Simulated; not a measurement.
# Carriers in Si (6H polytype, cell built by hand)

Wanted: the gap, valleys, effective masses and constant-relaxation-time transport of Si (6H polytype, cell built by hand).

Program: an electronic-structure code. Level of theory: DFT r2SCAN, scalar-relativistic, plane waves, PAW; PAW set soft_1. Results are calculated unless marked as measured.

This is not the structure that Si takes at ambient pressure and room temperature (diamond type); it is a model or a phase of other conditions.

## 1. Starting point

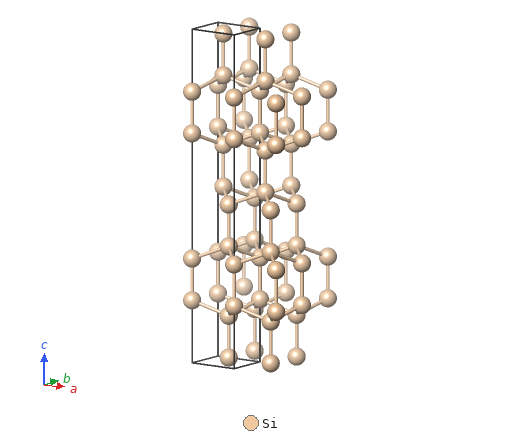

The cell as given, slightly off an axis (silicon light orange). 2×2×1 cells are drawn. Some periodic images of atoms are drawn too.

## 2. A first look on a coarse mesh

A coarse mesh with broad smearing shows cheaply whether there is a gap and how far the cell is from rest. The later settings follow from it.

input.yaml

```yaml
crystal:
  lattice:
    - [3.84, 0.0, 0.0]
    - [-1.92, 3.325538, 0.0]
    - [0.0, 0.0, 18.812081]
  atoms:
    - { symbol: Si, position: [0.0, 0.0, 0.6875] }
    - { symbol: Si, position: [0.333333, 0.666667, 0.854167] }
    - { symbol: Si, position: [0.666667, 0.333333, 0.020833] }
    - { symbol: Si, position: [0.0, 0.0, 0.1875] }
    - { symbol: Si, position: [0.666667, 0.333333, 0.354167] }
    - { symbol: Si, position: [0.333333, 0.666667, 0.520833] }
    - { symbol: Si, position: [0.0, 0.0, 0.8125] }
    - { symbol: Si, position: [0.333333, 0.666667, 0.979167] }
    - { symbol: Si, position: [0.666667, 0.333333, 0.145833] }
    - { symbol: Si, position: [0.0, 0.0, 0.3125] }
    - { symbol: Si, position: [0.666667, 0.333333, 0.479167] }
    - { symbol: Si, position: [0.333333, 0.666667, 0.645833] }
kpoints:
  mp_grid: { grid: [6, 6, 1] }
hamiltonian:
  xc: r2scan
  pseudopotentials: { kind: paw, paw: { folder: soft_1 } }
scf:
  occupations: { method: gaussian, width: 0.1 }
output:
  forces: true
  stress: true
  eigenvalues: true
```

Started as:

```sh
$ dft run input.yaml --threads 4 --pin off --max-ram 10240MiB --backend cpu --events-out ev --progress --plain --runs-dir out
```

Numbers of over 12 decimals in the logs are rounded to 6 here.

The log of the run:

```text
Warning: the atoms were moved onto the symmetric positions of the space group found under crystal.symmetry.tolerance 1.0e-5 (fractional; no operation is sought that the atoms, as they stand in a round, miss by more than twice it, and no atom is moved by as much as it), and the run uses the moved positions. Before a round's move an operation carried an atom to 3.84e-6 Å from where it should land, the largest such dist [...]
Engine: dft, x86_64-unknown-linux-gnu
Pseudopotentials: kind: paw
Pseudopotential: Si, paw, valence charge 4, recommended cutoff 500 eV (meta_gga), soft_1/Si.paw
Functional definition: r2SCAN
  parameter k0 = 0.174
  parameter k1 = 0.065
  parameter a1 = 4.9479
  exchange = r2scan_x(k0 = k0, k1 = k1, a1 = a1)
  correlation = r2scan_c
Crystal: 12 atoms, lattice volume = 240.232 Å³
Basis set: ecut = 500 eV, 5967 PW (Γ), exchange–correlation on 120×120×576 points (64 copies of the dense FFT grid, shifted against one another)
Bands: 36, of which v1, the nominal top of the filled ones, is band 24 counted from 1 (23 counted from 0)
Symmetry: 24 space group operations
Space group: P63/mmc (ITA 194), of the structure as read, at distance tolerance 6.2e-5 Å
k-points: 7 of 36
Non-local potential: Si, projectors of the file, l = 0: 2, l = 1: 2, l = 2: 1
PAW form: soft (Blöchl's): semilocal exchange-correlation on the pseudo side does not see the compensation charge
PAW frozen core: Si, regenerated for the run's functional (the file was generated under x = pbe(κ = 0.804, μ = 0.219515), c = pbe(β = 0.066725))
PAW one-centre angular grid: Si, 302 points (default); XC on 160 Gauss nodes
Initial density: superposition of atomic densities (chi_scale 0.1, normalization cell)
Initial wavefunctions: pseudopotential atomic-orbital guess
Functional: x = r2scan, c = r2scan; τ floored in thin density (d = 2e-4 eV/Å³)
SCF iter   1: F=—  HF=-7668.564402 eV  |F-HF|=—  |Δ(HF+E_count)|=         —  Δρ=4.63e-2  dr2=4.46e0  dr2_τ=8.14e-2  ethr=3.10e-3  ⟨swp⟩=8.1  Hψ=1550  notcnv=0
preconditioner: auto → Resta (q_TF=auto, 2.086 Å⁻¹)  ε∞=4.8  [insulator: Δε(μ)=0.926 eV  Ē_g=8.538 eV  σ=0.100 eV  W_gap=1.00  n_scr=42 (ndim 8)  ℏωp=16.6 eV  f_vac=0.000  D(μ)=0.00/eV (n_scr^D=0)  ε∞_Penn≈4.8]
SCF iter   2: F=—  HF=-7668.584122 eV  |F-HF|=—  |Δ(HF+E_count)|=   1.97e-2  Δρ=2.78e-2  dr2=1.66e0  dr2_τ=4.16e-3  ethr=3.10e-3  ⟨swp⟩=2.0  Hψ=358  notcnv=0  defer=34
SCF iter   3: F=—  HF=-7668.675126 eV  |F-HF|=—  |Δ(HF+E_count)|=   9.10e-2  Δρ=2.08e-3  dr2=1.50e-2  dr2_τ=9.46e-5  ethr=3.10e-3  ⟨swp⟩=3.4  Hψ=409  notcnv=0  defer=13
automatic band count: iteration 3 solves 33 bands in place of 36: the levels show a gap, and the empty bands left out lie too high to hold charge; the band table lists the bands solved (type scf.n_extra_bands for more)
SCF iter   4: F=—  HF=-7668.679605 eV  |F-HF|=—  |Δ(HF+E_count)|=   4.48e-3  Δρ=5.96e-4  dr2=6.33e-4  dr2_τ=1.74e-5  ethr=3.13e-5  ⟨swp⟩=2.4  Hψ=391  notcnv=0  defer=13
SCF iter   5: F=—  HF=-7668.680138 eV  |F-HF|=—  |Δ(HF+E_count)|=   5.32e-4  Δρ=6.99e-5  dr2=1.29e-5  dr2_τ=1.12e-7  ethr=1.32e-6  ⟨swp⟩=2.3  Hψ=388  notcnv=0  defer=13
SCF iter   6: F=—  HF=-7668.680074 eV  |F-HF|=—  |Δ(HF+E_count)|=   6.33e-5  Δρ=1.26e-5  dr2=1.01e-6  dr2_τ=8.36e-9  ethr=2.68e-8  ⟨swp⟩=2.9  Hψ=418  notcnv=0  defer=13
SCF iter   7: F=—  HF=-7668.680074 eV  |F-HF|=—  |Δ(HF+E_count)|=   6.45e-8  Δρ=4.04e-6  dr2=1.14e-7  dr2_τ=7.36e-10  ethr=2.08e-10  ⟨swp⟩=13.1  Hψ=1275  notcnv=0
SCF iter   8: F=-7668.680074 eV  HF=-7668.680074 eV  |F-HF|=5.66e-10  |Δ(HF+E_count)|=   1.14e-8  Δρ=8.68e-7  dr2=2.36e-9  dr2_τ=1.31e-11  ethr=2.08e-10  ⟨swp⟩=4.6  Hψ=740  notcnv=0
SCF 1 converged in 8 iterations: F = -7668.680074 eV  dr2 = 2.36e-9
  greatest PAW one-centre occupation: 0.628 electrons in one spin orbital (limit 2), on the Si atom at site 9 (counted from 0), in its partial waves of l = 0
SCF converged after 8 iterations
Free energy (F): -7668.680074 eV
Harris-Foulkes:  -7668.680074 eV  (|F-HF|=5.66e-10)
Internal energy: -7668.680074 eV  (E = F + TS)
E sigma→0 (E₀):  -7668.680074 eV
Fermi energy:    6.602896 eV
--- Per-component energies (eV) ---
  E_band       = 40.800092
  E_kinetic    = 489.422425
  E_local      = -289.368829  (includes V_loc(G=0)·N_el)
  E_nonlocal   = 265.791738
  E_hartree    = 90.130460
  E_xc         = -632.400485
  E_vxc        = -609.426664  (∫ρ·V_xc dr)
  E_paw        = -6220.786372  (= ΣΔE_a)
  E_vpaw       = -19.482597  (= ΣTr[D̂ρ^β])
  E_aug_tail   = 0.000170  (compensation charges beyond the density's cutoff)
  E_vtau       = 23.603014  (kinetic-family band-sum trace: ∫τ·v_τ [+ j·A + Jᵃ·Aᵃ] dr)
  E_ewald      = -1370.551986
  E_core_change = -0.917197  (= ΣΔE_core)
  E_smearing   = -0.000000  (= −TS)
  E_closure    = 0.000000  (closes the sum)
  Σ components = -7668.680074   (vs F -7668.680074, Δ=0.00e0)
--- Forces (eV/Å), atoms counted from 1 ---
  atom   1  Si     0.00000000     0.00000000    -0.14804703
  atom   2  Si    -0.00000000     0.00000000     0.06615195
  atom   3  Si     0.00000000     0.00000000     0.00503345
  atom   4  Si     0.00000000     0.00000000    -0.14804703
  atom   5  Si     0.00000000    -0.00000000     0.06615195
  atom   6  Si     0.00000000    -0.00000000     0.00503345
  atom   7  Si    -0.00000000     0.00000000     0.14804703
  atom   8  Si     0.00000000    -0.00000000    -0.00503345
  atom   9  Si     0.00000000     0.00000000    -0.06615195
  atom  10  Si     0.00000000     0.00000000     0.14804703
  atom  11  Si     0.00000000     0.00000000    -0.00503345
  atom  12  Si     0.00000000     0.00000000    -0.06615195
  max |Σ_I F_I| component: 3.70e-17 eV/Å
--- Stress (GPa, compression-positive) ---
        0.508982       0.000000       0.000000
        0.000000       0.508982       0.000000
        0.000000       0.000000       1.085320
  P = ⅓ Tr σ = 0.7011 GPa (7.011 kbar)
--- Band table (eV; the first three rows and the last of 7) ---
  k-point 0: bands = [... 20 lower, 5.7782, 6.1312, 6.2295, 6.2295, 7.8724, 8.0302, 8.3109, 8.7394, ... 5 higher]
  k-point 1: bands = [... 20 lower, 5.2218, 5.2689, 5.6520, 5.8122, 7.9832, 8.2497, 8.4304, 8.9978, ... 5 higher]
  k-point 2: bands = [... 20 lower, 4.5352, 4.5467, 4.8593, 5.1448, 7.0830, 7.5237, 7.6044, 8.1743, ... 5 higher]
  k-point 6: bands = [... 20 lower, 3.2365, 3.9024, 4.0167, 4.0167, 7.8918, 7.8918, 7.9511, 9.7882, ... 5 higher]
```

It took 16 s on 4 threads of Intel Xeon at 2.50GHz (Skylake/Cascade Lake), shared host; peak memory 1.1 GiB.

The column dr2 measures how far the density is from self-consistency, as an energy; F and HF (Harris–Foulkes) agree once it is small.

A gap read on the k-mesh alone can miss the band edges.

This step gave:

| Item | Value |
| --- | --- |
| free energy | -7668.6801 eV |
| pressure | 0.7011 GPa |
| energy per atom | -639.0567 eV |
| volume per atom | 20.02 Å³/atom |
| VBM k | 0, 0, 0 |
| CBM k | 0, -0.5, 0 |
| gap on the ground-state mesh | 0.7519 eV |
| direct gap on the ground-state mesh | 1.643 eV |

Force by atom:

```csv
atom,x (eV/Å),y (eV/Å),z (eV/Å),size
Si1,0.000,0.000,-0.148,0.148
Si2,0.000,0.000,0.066,0.066
Si3,0.000,0.000,0.005,0.005
Si4,0.000,0.000,-0.148,0.148
Si5,0.000,0.000,0.066,0.066
Si6,0.000,0.000,0.005,0.005
Si7,0.000,0.000,0.148,0.148
Si8,0.000,0.000,-0.005,0.005
Si9,0.000,0.000,-0.066,0.066
Si10,0.000,0.000,0.148,0.148
Si11,0.000,0.000,-0.005,0.005
Si12,0.000,0.000,-0.066,0.066
```

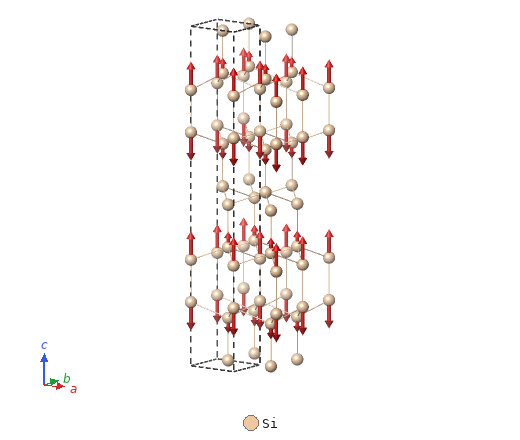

Force as arrows, the longest 0.148 eV/Å. 2×2×1 cells are drawn. Some periodic images of atoms are drawn too.

The cell starts near rest (0.7 GPa), and the mesh shows a gap of 0.75 eV.

## 3. Relaxing the structure

Gaps and masses hang on the geometry, which is therefore relaxed at this level first.

input.yaml, as its differences from that of step 2:

```diff
@@ -19,3 +19,3 @@
 kpoints:
-  mp_grid: { grid: [6, 6, 1] }
+  mp_grid: { grid: [9, 9, 2] }
 hamiltonian:
@@ -24,3 +24,3 @@
 scf:
-  occupations: { method: gaussian, width: 0.1 }
+  occupations: { method: gaussian, width: 0.02 }
 output:
@@ -29 +29,10 @@
   eigenvalues: true
+  write_density: true
+  write_potential: true
+  elf: true
+  volumetric_format: npy
+relax:
+  adjacent_minimum: "off"
+  f_tol: 0.005
+  max_steps: 80
+  cell: { stress_tol: 0.05 }
```

The log of the run:

```text
[...]
Crystal: 12 atoms, lattice volume = 240.232 Å³
Basis set: ecut = 500 eV, 5967 PW (Γ), exchange–correlation on 120×120×576 points (64 copies of the dense FFT grid, shifted against one another)
Bands: 36, of which v1, the nominal top of the filled ones, is band 24 counted from 1 (23 counted from 0)
Symmetry: 24 space group operations
[...]
k-points: 24 of 162
[...]
SCF iter   1: F=—  HF=-7668.633368 eV  |F-HF|=—  |Δ(HF+E_count)|=         —  Δρ=4.60e-2  dr2=4.39e0  dr2_τ=8.04e-2  ethr=3.10e-3  ⟨swp⟩=9.0  Hψ=5209  notcnv=0  defer=2
[...]
SCF iter   7: F=-7668.754538 eV  HF=-7668.754538 eV  |F-HF|=2.83e-8  |Δ(HF+E_count)|=   1.85e-7  Δρ=4.69e-6  dr2=8.79e-8  dr2_τ=5.37e-10  ethr=2.08e-10  ⟨swp⟩=18.2  Hψ=8164  notcnv=0
SCF 1 converged in 7 iterations: F = -7668.754538 eV  dr2 = 8.79e-8
[...]
relax step   1: F+E_penalty+E_count = -7668.75453815 eV  Δ(F+E_penalty+E_count) = +0.000e0 eV  max|allowed force component| = 1.339e-1 eV/Å  Δτ_max = 0.0000 Å  P = +0.661 GPa  Ω = 240.232 Å³  (7 SCF iters, dr2 threshold 1.00e-7 eV, accepted)
Crystal: 12 atoms, lattice volume = 241.589 Å³
Basis set: ecut = 500 eV, 6015 PW (Γ), exchange–correlation on 120×120×576 points (64 copies of the dense FFT grid, shifted against one another)
[...]
iter 1 solved again at ethr=3.74e-6 eV; its pass at ethr=3.10e-3 eV (dr2=1.80e-3 eV) is discarded
[...]
SCF iter   5: F=-7668.760854 eV  HF=-7668.760854 eV  |F-HF|=1.10e-8  |Δ(HF+E_count)|=   5.62e-7  Δρ=3.06e-6  dr2=3.77e-8  dr2_τ=4.76e-10  ethr=2.50e-9  ⟨swp⟩=15.0  Hψ=7664  notcnv=0
the search or the solves at the SCF's close seem to have found levels that the self-consistency loop had missed (the run counts 1). By its estimate they hold under 1e-12 electrons; where the run keeps them, the occupations were computed again with them
SCF 2 converged in 5 iterations: F = -7668.760854 eV  dr2 = 3.77e-8
[...]
relax step   2: F+E_penalty+E_count = -7668.76085368 eV  Δ(F+E_penalty+E_count) = -6.316e-3 eV  max|allowed force component| = 6.689e-2 eV/Å  Δτ_max = 0.0125 Å  P = +0.097 GPa  Ω = 241.589 Å³  energy of the carried Pulay correction = -1.611e-4 eV  (5 SCF iters, dr2 threshold 1.20e-6 eV, accepted)
Crystal: 12 atoms, lattice volume = 241.803 Å³
[...]
SCF iter   4: F=-7668.762080 eV  HF=-7668.762080 eV  |F-HF|=4.16e-8  |Δ(HF+E_count)|=   2.18e-7  Δρ=7.24e-6  dr2=1.52e-7  dr2_τ=6.18e-10  ethr=5.83e-10  ⟨swp⟩=15.1  Hψ=7719  notcnv=0
SCF 3 converged in 4 iterations: F = -7668.762080 eV  dr2 = 1.52e-7
[...]
relax step   3: F+E_penalty+E_count = -7668.76208006 eV  Δ(F+E_penalty+E_count) = -1.226e-3 eV  max|allowed force component| = 1.813e-2 eV/Å  Δτ_max = 0.0029 Å  P = +0.015 GPa  Ω = 241.803 Å³  energy of the carried Pulay correction = -1.863e-4 eV  (4 SCF iters, dr2 threshold 2.80e-7 eV, accepted)
[...]
relax step   4: F+E_penalty+E_count = -7668.76211561 eV  Δ(F+E_penalty+E_count) = -3.555e-5 eV  max|allowed force component| = 3.911e-4 eV/Å  Δτ_max = 0.0007 Å  P = -0.000 GPa  Ω = 241.841 Å³  energy of the carried Pulay correction = -1.909e-4 eV  (4 SCF iters, dr2 threshold 2.05e-8 eV, accepted)
[...]
SCF iter   1: F=—  HF=-7668.762397 eV  |F-HF|=—  |Δ(HF+E_count)|=         —  Δρ=5.69e-6  dr2=7.88e-9  dr2_τ=8.52e-9  ethr=3.12e-7  ⟨swp⟩=4.1  Hψ=7945  notcnv=0
eigensolver tolerance schedule: the retry pair's looser diagonalisation over-reported the residual by 19019.66 of it (diagonalisation noise at an unbounded share of the residual, at the tolerance the schedule requests for it); recorded, not acted on — ethr = c·dr2/N_el stays at c = 1.0e-1
SCF iter   2: F=—  HF=-7668.762318 eV  |F-HF|=—  |Δ(HF+E_count)|=   7.90e-5  Δρ=2.97e-6  dr2=2.72e-9  dr2_τ=1.58e-9  ethr=1.64e-11  ⟨swp⟩=3.9  Hψ=2175  notcnv=0
[...]
SCF iter   4: F=-7668.762318 eV  HF=-7668.762318 eV  |F-HF|=1.05e-10  |Δ(HF+E_count)|=  2.43e-10  Δρ=1.55e-7  dr2=4.28e-11  dr2_τ=3.60e-12  ethr=1.00e-12  ⟨swp⟩=9.2  Hψ=4598  notcnv=0
SCF 5 converged in 4 iterations: F = -7668.762318 eV  dr2 = 4.28e-11
relax step   5: F+E_penalty+E_count = -7668.76231809 eV  Δ(F+E_penalty+E_count) = -2.025e-4 eV  max|allowed force component| = 3.967e-4 eV/Å  Δτ_max = 0.0000 Å  P = +0.000 GPa  Ω = 241.841 Å³  stress off target by 2.34e-3 GPa  SCF on the basis re-selected at this cell (its energy is not comparable with the rows above)  (4 SCF iters)
basis re-selected at this cell: Δ(F+E_penalty+E_count) = -2.025e-4 eV, ΔP = +0.000 GPa vs the last step (what re-selecting the basis moved, of the pressure what is left beyond the Pulay correction that the steps carried, after the strain that the cell walked since its last selection, with what the two solves' SCF thresholds leave and, on support functions, any second-order correction that the steps lacked; it is no m [...]
SCF converged after 4 iterations
Free energy (F): -7668.762318 eV
[...]
Internal energy: -7668.762318 eV  (E = F + TS)
E sigma→0 (E₀):  -7668.762318 eV
Fermi energy:    6.546142 eV
[...]
--- Forces (eV/Å), atoms counted from 1 ---
  atom   1  Si     0.00000000    -0.00000000    -0.00014011
  atom   2  Si     0.00000000     0.00000000    -0.00039673
  atom   3  Si    -0.00000000     0.00000000    -0.00024686
  atom   4  Si    -0.00000000     0.00000000    -0.00014011
  atom   5  Si    -0.00000000    -0.00000000    -0.00039673
  atom   6  Si     0.00000000    -0.00000000    -0.00024686
  atom   7  Si     0.00000000    -0.00000000     0.00014011
  atom   8  Si     0.00000000    -0.00000000     0.00024686
  atom   9  Si    -0.00000000    -0.00000000     0.00039673
  atom  10  Si    -0.00000000     0.00000000     0.00014011
  atom  11  Si     0.00000000     0.00000000     0.00024686
  atom  12  Si    -0.00000000     0.00000000     0.00039673
  max |Σ_I F_I| component: 6.48e-17 eV/Å
--- Stress (GPa, compression-positive) ---
       -0.001151       0.000000       0.000000
        0.000000      -0.001151       0.000000
        0.000000       0.000000       0.002342
  P = ⅓ Tr σ = 0.0000 GPa (0.000 kbar)
--- Band table (eV; the first three rows and the last of 24) ---
  k-point 0: bands = [... 20 lower, 5.7152, 6.0424, 6.1590, 6.1590, 7.8288, 7.9985, 8.2294, 8.6746, ... 8 higher]
  k-point 1: bands = [... 20 lower, 6.0029, 6.0029, 6.0029, 6.0029, 7.8895, 7.8895, 8.4363, 8.4363, ... 8 higher]
  k-point 2: bands = [... 20 lower, 5.3911, 5.4602, 5.8223, 5.9573, 8.2794, 8.3642, 8.7018, 8.8496, ... 8 higher]
  k-point 23: bands = [... 20 lower, 3.5381, 3.5381, 3.7848, 3.7848, 8.2246, 8.2246, 8.4227, 8.4227, ... 8 higher]
--- Relaxed structure (4 steps of the walk, 4 accepted, 1 SCFs on fresh bases) ---
  F+E_penalty+E_count = -7668.76231809 eV   max|allowed force component| = 3.967e-4 eV/Å   (the final SCF, on the basis selected at the relaxed cell)
  cell:  # Å, volume = 241.8415 Å³
    - [3.843304, 0.0, 0.0]
    - [-1.921652, 3.328399, 0.0]
    - [0.0, 0.0, 18.905613]
  atoms:
    - { symbol: Si, position: [0, 0, 0.687178] }
    - { symbol: Si, position: [0.333333, 0.666667, 0.854649] }
    - { symbol: Si, position: [0.666667, 0.333333, 0.020799] }
    - { symbol: Si, position: [0, 0, 0.187178] }
    - { symbol: Si, position: [0.666667, 0.333333, 0.354649] }
    - { symbol: Si, position: [0.333333, 0.666667, 0.520799] }
    - { symbol: Si, position: [0, 0, 0.812822] }
    - { symbol: Si, position: [0.333333, 0.666667, 0.979201] }
    - { symbol: Si, position: [0.666667, 0.333333, 0.145351] }
    - { symbol: Si, position: [0, 0, 0.312822] }
    - { symbol: Si, position: [0.666667, 0.333333, 0.479201] }
    - { symbol: Si, position: [0.333333, 0.666667, 0.645351] }
```

Wall time 1.7 min (4 threads); peak memory 1.2 GiB; 4.3 min of CPU time.

Step by step:

```csv
step,energy less that of the first step (eV),largest force component (eV/Å),pressure (GPa),volume (Å³)
1,0.0000,0.1339,0.66,240.23
2,-0.0063,0.0669,0.10,241.59
3,-0.0075,0.0181,0.01,241.80
4,-0.0076,0.0004,0.00,241.84
5*,-0.0078,0.0004,0.00,241.84
```

Relaxation steps marked * repeat the geometry before them on a plane-wave basis chosen anew for their cell, so energy and pressure can jump there.

Forces are held to the 24 operations that the run works with; a distortion that breaks them can't arise in this run.

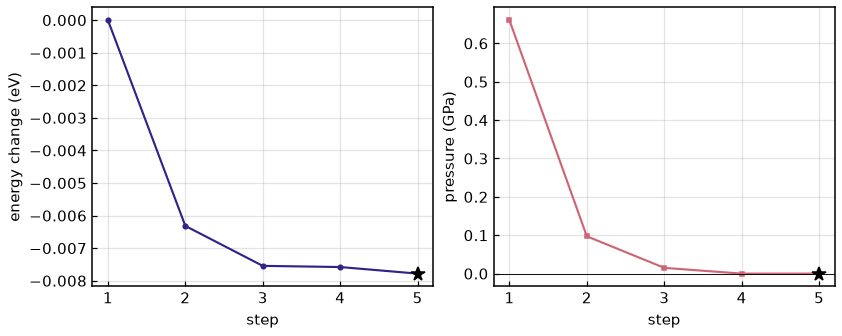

Energy and pressure along the relaxation. Stars mark steps on a basis chosen anew.

```csv
"conventional cell, symmetrised",before,after,change
a (Å),3.840,3.843,+0.1 %
b (Å),3.840,3.843,+0.1 %
c (Å),18.812,18.906,+0.5 %
volume (Å³/atom),20.02,20.15,+0.7 %
```

This step gave:

| Property | Result |
| --- | --- |
| free energy | -7668.7623 eV |
| pressure | 1.31e-5 GPa |
| energy per atom | -639.0635 eV |
| volume per atom | 20.15 Å³/atom |
| CBM k | 0, 0.4444, 0 |
| gap on the ground-state mesh | 0.7748 eV |
| direct gap on the ground-state mesh | 1.670 eV |

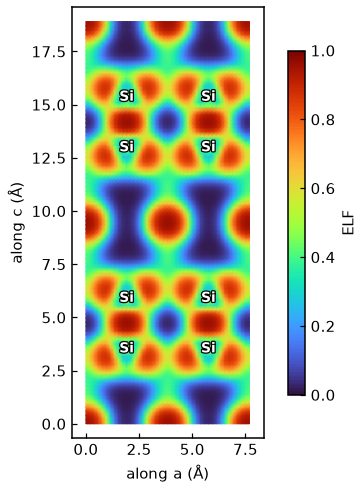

ELF in the ac plane at fractional y = 0.000, with atoms of Si within 0.2 Å of it. It is the smooth field of the valence electrons, not physical close to the nuclei. The map starts off the cell's origin, so that atoms lie inside it.

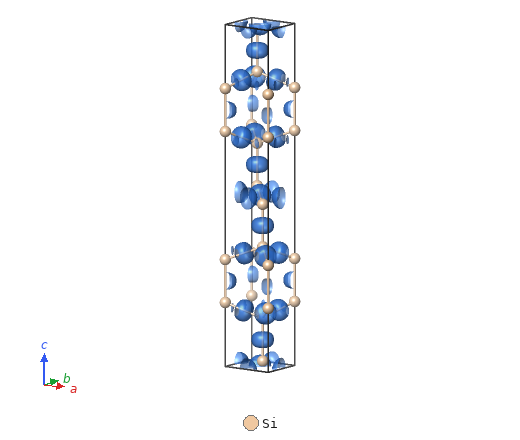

Surface of ELF = 0.85.

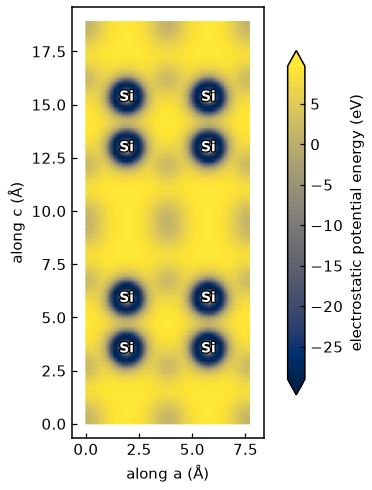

Electrostatic potential energy in the ac plane at fractional y = 0.000, with atoms of Si within 0.2 Å of it. With pseudopotentials it is smooth inside the atoms' cores, unlike the true potential. The map starts off the cell's origin, so that atoms lie inside it.

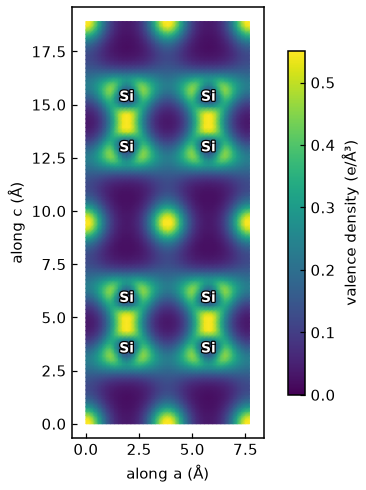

Valence density in the ac plane at fractional y = 0.000, with atoms of Si within 0.2 Å of it. It is the smooth field of the valence electrons, not physical close to the nuclei. The map starts off the cell's origin, so that atoms lie inside it.

[end of part 1 of 3]

[Launcher and loader lines and one remark on files are left out of these logs.]

[Logs are printed without paths, hosts, clocks, repeated set-up lines and the standing remarks that a program may print on its own settings, such as how far it seeks lower states.]

[Hosts, paths, dates, database ids (printed as entryN), source tags and the programs' standing remarks are cut or masked in the printed files.]
